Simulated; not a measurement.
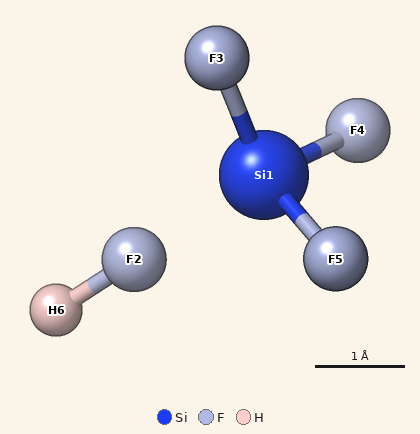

The input geometry (ball-and-stick view, seen at a tilt; atoms are numbered from 1 in the order of the input).

## Run report: SiHF4, molecular dynamics (part 1 of 3)

System: SiHF4, multiplicity 2.
Method: UKS B3LYP-D4/cc-pVDZ.

It belongs to a series of runs on one base structure; here: dynamics from the highest image of the converged band. Figures and captions count atoms from 1; the log counts them from 0 in places.

### Input file
```yaml
crystal:
  periodic: [false, false, false]
  atoms:
    - { symbol: Si, position_ang: [-0.002657, 0.0, 0.013743] }
    - { symbol: F, position_ang: [0.005367, 0.0, 1.93161] }
    - { symbol: F, position_ang: [1.520443, 0.0, -0.577866] }
    - { symbol: F, position_ang: [-0.767103, 1.321172, -0.569368] }
    - { symbol: F, position_ang: [-0.767103, -1.321173, -0.569368] }
    - { symbol: H, position_ang: [0.012653, 0.0, 3.082749] }
magnetization:
  spin_polarized: true
  initial_magnetization: 1
basis:
  gaussian: { orbitals: cc-pVDZ }
hamiltonian:
  xc: b3lyp
  dispersion: d4
md:
  timestep: 0.5
  n_steps: 200
  ensemble: nve
  temperature: 300.0
  initial_velocities: maxwell_boltzmann
  seed: 5834
```

Machine: 2 threads of Intel Xeon (Granite Rapids), 32 GiB of memory available, shared host.

Run as:
```bash
dft run input.yaml --threads 2 --pin off --max-ram 3072MiB --backend cpu --events-out ev --progress --plain --runs-dir out
```

### Output
```
Engine: dft, x86_64-unknown-linux-gnu
Functional definition: B3LYP
  parameter a0 = 0.2
  parameter ax = 0.72
  parameter ac = 0.81
  exchange = (1 - a0 - ax)*slater_x + ax*b88_x + a0*exact_x
  correlation = (1 - ac)*vwn_rpa_c + ac*lyp_c
805 factors; integrals over basis functions are off by at most 3.7e-4 eV
mean field evaluation 1: about -18759.0257 eV, gradient 3.9e1 eV
mean field evaluation 2: about -18751.7030 eV, gradient 6.4e1 eV
mean field evaluation 4: about -18763.8486 eV, gradient 2.0e0 eV
mean field evaluation 8: about -18763.8905 eV, gradient 2.4e-1 eV
mean field evaluation 16: about -18763.8909 eV, gradient 3.4e-5 eV
mean field -18763.89093038 eV, -689.5602730696 hartree, gradient 3.4e-5 eV, S^2 0.755840; 0 other end points of the search recorded, 0 dependent functions left out
the calculation of the forces begins
reference -18763.89114664 eV, -689.5602810167 hartree; 26, 25 occupied and 53, 54 virtual orbitals, 805 factors
md step     0: t =     0.00 fs  T =   300.0 K  F+E_penalty+E_count = -18764.04243042 eV  E_kin = 0.155112 eV  conserved = -18763.88731842 eV  (30 SCF iters)
these checks for a lower state are left out or cut short: starts, cluster_reference, orbital_swaps, neighbouring_geometries, increment
805 factors; integrals over basis functions are off by at most 3.7e-4 eV
mean field -18763.89117689 eV, -689.5602821284 hartree, gradient 9.4e-6 eV, S^2 0.755691; 0 other end points of the search recorded, 0 dependent functions left out
the calculation of the forces begins
reference -18763.89139231 eV, -689.5602900449 hartree; 26, 25 occupied and 53, 54 virtual orbitals, 805 factors
md step     1: t =     0.50 fs  T =   300.3 K  F+E_penalty+E_count = -18764.04258132 eV  E_kin = 0.155258 eV  conserved = -18763.88732308 eV  (32 SCF iters)
[... from here on the SCF iterations and repeated set-up lines of each step are left out, up to the last step ...]
md step     2: t =     1.00 fs  T =   301.4 K  F+E_penalty+E_count = -18764.04318062 eV  E_kin = 0.155855 eV  conserved = -18763.88732550 eV  (32 SCF iters)
md step     3: t =     1.50 fs  T =   303.4 K  F+E_penalty+E_count = -18764.04421255 eV  E_kin = 0.156886 eV  conserved = -18763.88732613 eV  (32 SCF iters)
md step     4: t =     2.00 fs  T =   306.3 K  F+E_penalty+E_count = -18764.04569089 eV  E_kin = 0.158365 eV  conserved = -18763.88732548 eV  (32 SCF iters)
md step     5: t =     2.50 fs  T =   310.1 K  F+E_penalty+E_count = -18764.04765136 eV  E_kin = 0.160327 eV  conserved = -18763.88732413 eV  (32 SCF iters)
md step     6: t =     3.00 fs  T =   314.9 K  F+E_penalty+E_count = -18764.05014311 eV  E_kin = 0.162820 eV  conserved = -18763.88732279 eV  (32 SCF iters)
md step     7: t =     3.50 fs  T =   320.9 K  F+E_penalty+E_count = -18764.05321824 eV  E_kin = 0.165896 eV  conserved = -18763.88732229 eV  (33 SCF iters)
md step     8: t =     4.00 fs  T =   328.0 K  F+E_penalty+E_count = -18764.05691920 eV  E_kin = 0.169595 eV  conserved = -18763.88732412 eV  (32 SCF iters)
md step     9: t =     4.50 fs  T =   336.4 K  F+E_penalty+E_count = -18764.06126149 eV  E_kin = 0.173933 eV  conserved = -18763.88732893 eV  (32 SCF iters)
md step    10: t =     5.00 fs  T =   346.0 K  F+E_penalty+E_count = -18764.06621803 eV  E_kin = 0.178880 eV  conserved = -18763.88733799 eV  (32 SCF iters)
md step    11: t =     5.50 fs  T =   356.6 K  F+E_penalty+E_count = -18764.07170296 eV  E_kin = 0.184351 eV  conserved = -18763.88735199 eV  (32 SCF iters)
md step    12: t =     6.00 fs  T =   367.9 K  F+E_penalty+E_count = -18764.07756505 eV  E_kin = 0.190195 eV  conserved = -18763.88737010 eV  (32 SCF iters)
md step    13: t =     6.50 fs  T =   379.5 K  F+E_penalty+E_count = -18764.08360116 eV  E_kin = 0.196212 eV  conserved = -18763.88738939 eV  (31 SCF iters)
md step    14: t =     7.00 fs  T =   391.1 K  F+E_penalty+E_count = -18764.08960036 eV  E_kin = 0.202196 eV  conserved = -18763.88740438 eV  (32 SCF iters)
md step    15: t =     7.50 fs  T =   402.3 K  F+E_penalty+E_count = -18764.09542503 eV  E_kin = 0.208017 eV  conserved = -18763.88740756 eV  (32 SCF iters)
md step    16: t =     8.00 fs  T =   413.4 K  F+E_penalty+E_count = -18764.10111807 eV  E_kin = 0.213726 eV  conserved = -18763.88739213 eV  (32 SCF iters)
md step    17: t =     8.50 fs  T =   424.8 K  F+E_penalty+E_count = -18764.10699663 eV  E_kin = 0.219641 eV  conserved = -18763.88735605 eV  (32 SCF iters)
md step    18: t =     9.00 fs  T =   437.8 K  F+E_penalty+E_count = -18764.11366933 eV  E_kin = 0.226362 eV  conserved = -18763.88730687 eV  (29 SCF iters)
md step    19: t =     9.50 fs  T =   453.8 K  F+E_penalty+E_count = -18764.12191533 eV  E_kin = 0.234653 eV  conserved = -18763.88726199 eV  (32 SCF iters)
md step    20: t =    10.00 fs  T =   474.2 K  F+E_penalty+E_count = -18764.13242294 eV  E_kin = 0.245180 eV  conserved = -18763.88724258 eV  (32 SCF iters)
md step    21: t =    10.50 fs  T =   499.4 K  F+E_penalty+E_count = -18764.14548029 eV  E_kin = 0.258218 eV  conserved = -18763.88726268 eV  (33 SCF iters)
md step    22: t =    11.00 fs  T =   528.9 K  F+E_penalty+E_count = -18764.16077833 eV  E_kin = 0.273459 eV  conserved = -18763.88731983 eV  (33 SCF iters)
md step    23: t =    11.50 fs  T =   561.0 K  F+E_penalty+E_count = -18764.17745624 eV  E_kin = 0.290061 eV  conserved = -18763.88739512 eV  (33 SCF iters)
md step    24: t =    12.00 fs  T =   593.6 K  F+E_penalty+E_count = -18764.19438897 eV  E_kin = 0.306927 eV  conserved = -18763.88746244 eV  (33 SCF iters)
md step    25: t =    12.50 fs  T =   624.9 K  F+E_penalty+E_count = -18764.21058182 eV  E_kin = 0.323081 eV  conserved = -18763.88750043 eV  (32 SCF iters, 3 dispersion substeps)
md step    26: t =    13.00 fs  T =   653.7 K  F+E_penalty+E_count = -18764.22549536 eV  E_kin = 0.337995 eV  conserved = -18763.88750016 eV  (32 SCF iters, 3 dispersion substeps)
md step    27: t =    13.50 fs  T =   680.3 K  F+E_penalty+E_count = -18764.23918626 eV  E_kin = 0.351721 eV  conserved = -18763.88746512 eV  (33 SCF iters, 3 dispersion substeps)
md step    28: t =    14.00 fs  T =   705.6 K  F+E_penalty+E_count = -18764.25225403 eV  E_kin = 0.364846 eV  conserved = -18763.88740753 eV  (33 SCF iters, 3 dispersion substeps)
md step    29: t =    14.50 fs  T =   731.7 K  F+E_penalty+E_count = -18764.26564927 eV  E_kin = 0.378306 eV  conserved = -18763.88734366 eV  (33 SCF iters, 3 dispersion substeps)
md step    30: t =    15.00 fs  T =   760.3 K  F+E_penalty+E_count = -18764.28041427 eV  E_kin = 0.393124 eV  conserved = -18763.88729073 eV  (32 SCF iters, 3 dispersion substeps)
md step    31: t =    15.50 fs  T =   793.2 K  F+E_penalty+E_count = -18764.29740692 eV  E_kin = 0.410142 eV  conserved = -18763.88726520 eV  (33 SCF iters, 3 dispersion substeps)
md step    32: t =    16.00 fs  T =   831.2 K  F+E_penalty+E_count = -18764.31704033 eV  E_kin = 0.429759 eV  conserved = -18763.88728085 eV  (33 SCF iters, 3 dispersion substeps)
md step    33: t =    16.50 fs  T =   873.7 K  F+E_penalty+E_count = -18764.33907340 eV  E_kin = 0.451729 eV  conserved = -18763.88734488 eV  (34 SCF iters, 3 dispersion substeps)
md step    34: t =    17.00 fs  T =   918.8 K  F+E_penalty+E_count = -18764.36251600 eV  E_kin = 0.475065 eV  conserved = -18763.88745119 eV  (33 SCF iters, 3 dispersion substeps)
md step    35: t =    17.50 fs  T =   963.5 K  F+E_penalty+E_count = -18764.38574877 eV  E_kin = 0.498176 eV  conserved = -18763.88757325 eV  (32 SCF iters, 3 dispersion substeps)
md step    36: t =    18.00 fs  T =  1004.4 K  F+E_penalty+E_count = -18764.40695399 eV  E_kin = 0.519290 eV  conserved = -18763.88766356 eV  (30 SCF iters, 3 dispersion substeps)
md step    37: t =    18.50 fs  T =  1039.0 K  F+E_penalty+E_count = -18764.42484776 eV  E_kin = 0.537179 eV  conserved = -18763.88766877 eV  (32 SCF iters, 3 dispersion substeps)
md step    38: t =    19.00 fs  T =  1067.4 K  F+E_penalty+E_count = -18764.43946483 eV  E_kin = 0.551901 eV  conserved = -18763.88756387 eV  (32 SCF iters, 3 dispersion substeps)
md step    39: t =    19.50 fs  T =  1092.9 K  F+E_penalty+E_count = -18764.45248308 eV  E_kin = 0.565095 eV  conserved = -18763.88738774 eV  (33 SCF iters, 3 dispersion substeps)
md step    40: t =    20.00 fs  T =  1120.5 K  F+E_penalty+E_count = -18764.46659353 eV  E_kin = 0.579352 eV  conserved = -18763.88724113 eV  (32 SCF iters, 3 dispersion substeps)
md step    41: t =    20.50 fs  T =  1154.2 K  F+E_penalty+E_count = -18764.48399092 eV  E_kin = 0.596766 eV  conserved = -18763.88722509 eV  (33 SCF iters, 3 dispersion substeps)
md step    42: t =    21.00 fs  T =  1194.4 K  F+E_penalty+E_count = -18764.50490183 eV  E_kin = 0.617542 eV  conserved = -18763.88736023 eV  (33 SCF iters, 3 dispersion substeps)
md step    43: t =    21.50 fs  T =  1237.3 K  F+E_penalty+E_count = -18764.52730064 eV  E_kin = 0.639734 eV  conserved = -18763.88756657 eV  (31 SCF iters, 3 dispersion substeps)
md step    44: t =    22.00 fs  T =  1277.2 K  F+E_penalty+E_count = -18764.54809680 eV  E_kin = 0.660371 eV  conserved = -18763.88772571 eV  (31 SCF iters, 3 dispersion substeps)
md step    45: t =    22.50 fs  T =  1309.7 K  F+E_penalty+E_count = -18764.56490385 eV  E_kin = 0.677142 eV  conserved = -18763.88776204 eV  (32 SCF iters, 3 dispersion substeps)
md step    46: t =    23.00 fs  T =  1333.6 K  F+E_penalty+E_count = -18764.57720234 eV  E_kin = 0.689527 eV  conserved = -18763.88767517 eV  (32 SCF iters, 3 dispersion substeps)
md step    47: t =    23.50 fs  T =  1351.7 K  F+E_penalty+E_count = -18764.58638158 eV  E_kin = 0.698863 eV  conserved = -18763.88751855 eV  (32 SCF iters, 3 dispersion substeps)
md step    48: t =    24.00 fs  T =  1368.5 K  F+E_penalty+E_count = -18764.59493316 eV  E_kin = 0.707571 eV  conserved = -18763.88736184 eV  (32 SCF iters, 3 dispersion substeps)
md step    49: t =    24.50 fs  T =  1388.9 K  F+E_penalty+E_count = -18764.60535925 eV  E_kin = 0.718096 eV  conserved = -18763.88726308 eV  (32 SCF iters, 3 dispersion substeps)
md step    50: t =    25.00 fs  T =  1415.7 K  F+E_penalty+E_count = -18764.61923657 eV  E_kin = 0.731980 eV  conserved = -18763.88725705 eV  (33 SCF iters, 3 dispersion substeps)
md step    51: t =    25.50 fs  T =  1449.2 K  F+E_penalty+E_count = -18764.63665437 eV  E_kin = 0.749305 eV  conserved = -18763.88734963 eV  (33 SCF iters, 3 dispersion substeps)
md step    52: t =    26.00 fs  T =  1486.6 K  F+E_penalty+E_count = -18764.65612802 eV  E_kin = 0.768614 eV  conserved = -18763.88751390 eV  (33 SCF iters, 3 dispersion substeps)
md step    53: t =    26.50 fs  T =  1522.8 K  F+E_penalty+E_count = -18764.67505049 eV  E_kin = 0.787362 eV  conserved = -18763.88768839 eV  (33 SCF iters, 3 dispersion substeps)
md step    54: t =    27.00 fs  T =  1552.9 K  F+E_penalty+E_count = -18764.69068293 eV  E_kin = 0.802894 eV  conserved = -18763.88778845 eV  (31 SCF iters, 3 dispersion substeps)
md step    55: t =    27.50 fs  T =  1573.8 K  F+E_penalty+E_count = -18764.70147124 eV  E_kin = 0.813729 eV  conserved = -18763.88774257 eV  (29 SCF iters, 3 dispersion substeps)
md step    56: t =    28.00 fs  T =  1587.0 K  F+E_penalty+E_count = -18764.70810592 eV  E_kin = 0.820557 eV  conserved = -18763.88754880 eV  (32 SCF iters, 3 dispersion substeps)
md step    57: t =    28.50 fs  T =  1597.9 K  F+E_penalty+E_count = -18764.71349350 eV  E_kin = 0.826185 eV  conserved = -18763.88730841 eV  (31 SCF iters, 3 dispersion substeps)
md step    58: t =    29.00 fs  T =  1613.1 K  F+E_penalty+E_count = -18764.72120351 eV  E_kin = 0.834024 eV  conserved = -18763.88717928 eV  (31 SCF iters, 3 dispersion substeps)
md step    59: t =    29.50 fs  T =  1636.0 K  F+E_penalty+E_count = -18764.73313674 eV  E_kin = 0.845881 eV  conserved = -18763.88725582 eV  (32 SCF iters, 3 dispersion substeps)
md step    60: t =    30.00 fs  T =  1664.6 K  F+E_penalty+E_count = -18764.74815567 eV  E_kin = 0.860670 eV  conserved = -18763.88748541 eV  (32 SCF iters, 3 dispersion substeps)
md step    61: t =    30.50 fs  T =  1692.6 K  F+E_penalty+E_count = -18764.76285759 eV  E_kin = 0.875144 eV  conserved = -18763.88771390 eV  (32 SCF iters, 3 dispersion substeps)
md step    62: t =    31.00 fs  T =  1713.7 K  F+E_penalty+E_count = -18764.77384470 eV  E_kin = 0.886035 eV  conserved = -18763.88780957 eV  (32 SCF iters, 3 dispersion substeps)
md step    63: t =    31.50 fs  T =  1725.2 K  F+E_penalty+E_count = -18764.77971367 eV  E_kin = 0.891973 eV  conserved = -18763.88774101 eV  (32 SCF iters, 3 dispersion substeps)
md step    64: t =    32.00 fs  T =  1729.1 K  F+E_penalty+E_count = -18764.78157955 eV  E_kin = 0.894014 eV  conserved = -18763.88756560 eV  (32 SCF iters, 3 dispersion substeps)
md step    65: t =    32.50 fs  T =  1730.7 K  F+E_penalty+E_count = -18764.78223395 eV  E_kin = 0.894860 eV  conserved = -18763.88737428 eV  (32 SCF iters, 3 dispersion substeps)
md step    66: t =    33.00 fs  T =  1735.8 K  F+E_penalty+E_count = -18764.78473349 eV  E_kin = 0.897488 eV  conserved = -18763.88724592 eV  (32 SCF iters, 3 dispersion substeps)
md step    67: t =    33.50 fs  T =  1748.2 K  F+E_penalty+E_count = -18764.79113604 eV  E_kin = 0.903910 eV  conserved = -18763.88722642 eV  (31 SCF iters, 3 dispersion substeps)
md step    68: t =    34.00 fs  T =  1768.6 K  F+E_penalty+E_count = -18764.80174998 eV  E_kin = 0.914427 eV  conserved = -18763.88732311 eV  (31 SCF iters, 3 dispersion substeps)
md step    69: t =    34.50 fs  T =  1793.9 K  F+E_penalty+E_count = -18764.81501498 eV  E_kin = 0.927511 eV  conserved = -18763.88750364 eV  (32 SCF iters, 3 dispersion substeps)
md step    70: t =    35.00 fs  T =  1818.7 K  F+E_penalty+E_count = -18764.82803801 eV  E_kin = 0.940341 eV  conserved = -18763.88769736 eV  (32 SCF iters, 3 dispersion substeps)
md step    71: t =    35.50 fs  T =  1837.2 K  F+E_penalty+E_count = -18764.83773552 eV  E_kin = 0.949926 eV  conserved = -18763.88780955 eV  (31 SCF iters, 3 dispersion substeps)
md step    72: t =    36.00 fs  T =  1846.2 K  F+E_penalty+E_count = -18764.84231670 eV  E_kin = 0.954555 eV  conserved = -18763.88776180 eV  (32 SCF iters, 3 dispersion substeps)
md step    73: t =    36.50 fs  T =  1846.9 K  F+E_penalty+E_count = -18764.84245647 eV  E_kin = 0.954903 eV  conserved = -18763.88755335 eV  (32 SCF iters, 3 dispersion substeps)
md step    74: t =    37.00 fs  T =  1845.0 K  F+E_penalty+E_count = -18764.84125019 eV  E_kin = 0.953954 eV  conserved = -18763.88729654 eV  (28 SCF iters, 3 dispersion substeps)
md step    75: t =    37.50 fs  T =  1847.7 K  F+E_penalty+E_count = -18764.84249561 eV  E_kin = 0.955333 eV  conserved = -18763.88716253 eV  (31 SCF iters, 3 dispersion substeps)
md step    76: t =    38.00 fs  T =  1858.5 K  F+E_penalty+E_count = -18764.84816376 eV  E_kin = 0.960915 eV  conserved = -18763.88724868 eV  (32 SCF iters, 3 dispersion substeps)
md step    77: t =    38.50 fs  T =  1875.1 K  F+E_penalty+E_count = -18764.85698210 eV  E_kin = 0.969491 eV  conserved = -18763.88749140 eV  (31 SCF iters, 3 dispersion substeps)
md step    78: t =    39.00 fs  T =  1890.8 K  F+E_penalty+E_count = -18764.86535988 eV  E_kin = 0.977637 eV  conserved = -18763.88772314 eV  (31 SCF iters, 3 dispersion substeps)
md step    79: t =    39.50 fs  T =  1899.4 K  F+E_penalty+E_count = -18764.86985100 eV  E_kin = 0.982042 eV  conserved = -18763.88780867 eV  (31 SCF iters, 3 dispersion substeps)
md step    80: t =    40.00 fs  T =  1898.3 K  F+E_penalty+E_count = -18764.86920018 eV  E_kin = 0.981477 eV  conserved = -18763.88772347 eV  (31 SCF iters, 3 dispersion substeps)
md step    81: t =    40.50 fs  T =  1890.1 K  F+E_penalty+E_count = -18764.86476993 eV  E_kin = 0.977235 eV  conserved = -18763.88753464 eV  (31 SCF iters, 3 dispersion substeps)
md step    82: t =    41.00 fs  T =  1880.3 K  F+E_penalty+E_count = -18764.85955187 eV  E_kin = 0.972212 eV  conserved = -18763.88733967 eV  (31 SCF iters, 3 dispersion substeps)
md step    83: t =    41.50 fs  T =  1875.0 K  F+E_penalty+E_count = -18764.85665236 eV  E_kin = 0.969433 eV  conserved = -18763.88721904 eV  (30 SCF iters, 3 dispersion substeps)
md step    84: t =    42.00 fs  T =  1877.6 K  F+E_penalty+E_count = -18764.85800642 eV  E_kin = 0.970786 eV  conserved = -18763.88722037 eV  (31 SCF iters, 3 dispersion substeps)
md step    85: t =    42.50 fs  T =  1888.3 K  F+E_penalty+E_count = -18764.86365170 eV  E_kin = 0.976315 eV  conserved = -18763.88733632 eV  (31 SCF iters, 3 dispersion substeps)
md step    86: t =    43.00 fs  T =  1903.5 K  F+E_penalty+E_count = -18764.87173171 eV  E_kin = 0.984201 eV  conserved = -18763.88753077 eV  (30 SCF iters, 3 dispersion substeps)
md step    87: t =    43.50 fs  T =  1917.5 K  F+E_penalty+E_count = -18764.87914960 eV  E_kin = 0.991426 eV  conserved = -18763.88772400 eV  (30 SCF iters, 3 dispersion substeps)
md step    88: t =    44.00 fs  T =  1924.5 K  F+E_penalty+E_count = -18764.88285776 eV  E_kin = 0.995042 eV  conserved = -18763.88781588 eV  (31 SCF iters, 3 dispersion substeps)
md step    89: t =    44.50 fs  T =  1921.9 K  F+E_penalty+E_count = -18764.88141717 eV  E_kin = 0.993684 eV  conserved = -18763.88773340 eV  (31 SCF iters, 3 dispersion substeps)
```

Time and hardware: the B3LYP-D4/cc-pVDZ dynamics run behind this (6 atoms in its input) took 4.4 min on 2 threads of Intel Xeon 6975P-C (Granite Rapids). The machine was shared, so the time is rough. The program was a development build.
